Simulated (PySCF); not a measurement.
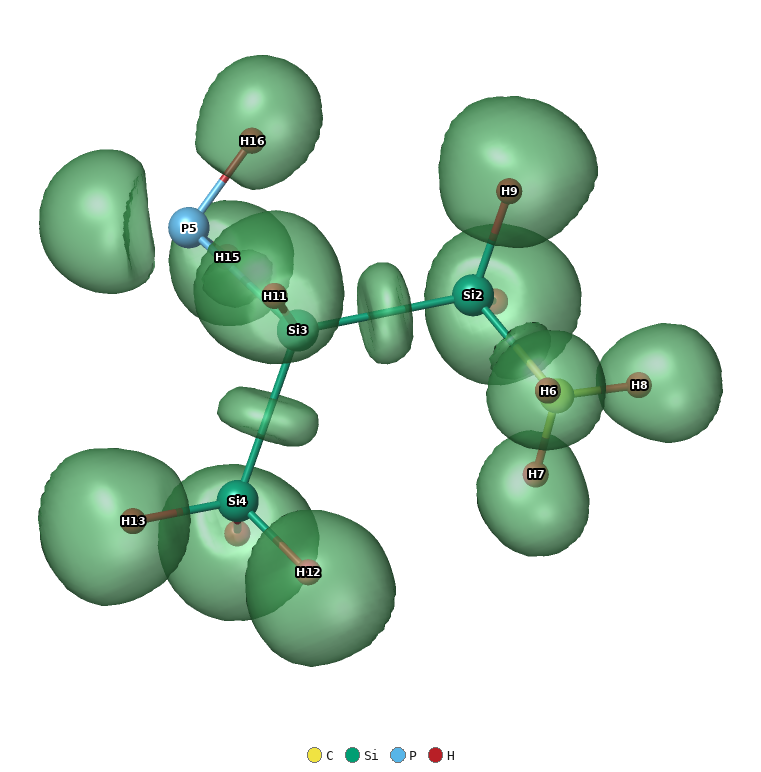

The picture shows: CH11PSi3. Isosurface of the electron localisation function at 0.9 (green), seen at a tilt. Core shells and regions of very low density are left out.

Geometry: GFN2-xTB.

Computed with B3LYP/def2-SVPD, SCF density, gas phase in PySCF.

The calculation's input:

```
{"job": {"kind": "uv", "xc": "B3LYP", "basis": "def2-SVPD", "nstates": 8, "ntriplets": 3}, "charge": 0, "multiplicity": 1}
C     -2.193048    -1.280613    -0.058068
Si    -1.455079     0.354426     0.565018
Si     0.593068     0.704379    -0.522958
Si     2.134580    -1.049897    -0.572895
P      1.686893     2.496937     0.290624
H     -2.400098    -1.237063    -1.123170
H     -1.512318    -2.110315     0.109128
H     -3.124770    -1.513266     0.447558
H     -2.455910     1.413692     0.351835
H     -1.296195     0.258935     2.026946
H      0.336101     1.148705    -1.912256
H      1.462596    -2.263551    -1.045904
H      3.292893    -0.842983    -1.442897
H      2.660733    -1.358449     0.760372
H      1.708372     2.038820     1.592371
H      0.554584     3.249187     0.522884
```

Launched as:

```sh
OMP_NUM_THREADS=1 python probes_run.py task.json out
```

**Identify the bonds, lone pairs and shells in this picture.**

The ELF exceeds this value in one region between bonded C–Si atoms (shared pairs), one region between bonded P–Si atoms (shared pairs), two regions between bonded Si–Si atoms (shared pairs), eleven regions around hydrogen nuclei and one lobe on P, pointing away from the bonds (lone pairs).

Values along some short contacts:
C–Si (1.90 Å): the ELF peaks at about 0.95 between the atoms, as expected for a shared electron pair. Si–P (2.25 Å): the ELF peaks at about 0.95 between the atoms: localised, covalent bonding.

Cost: the TDDFT B3LYP/def2-SVPD run behind this (16 atoms in its input) took 62 s on one thread of Arm Neoverse N1, with a peak memory of 0.8 GiB. The host was shared with other jobs.
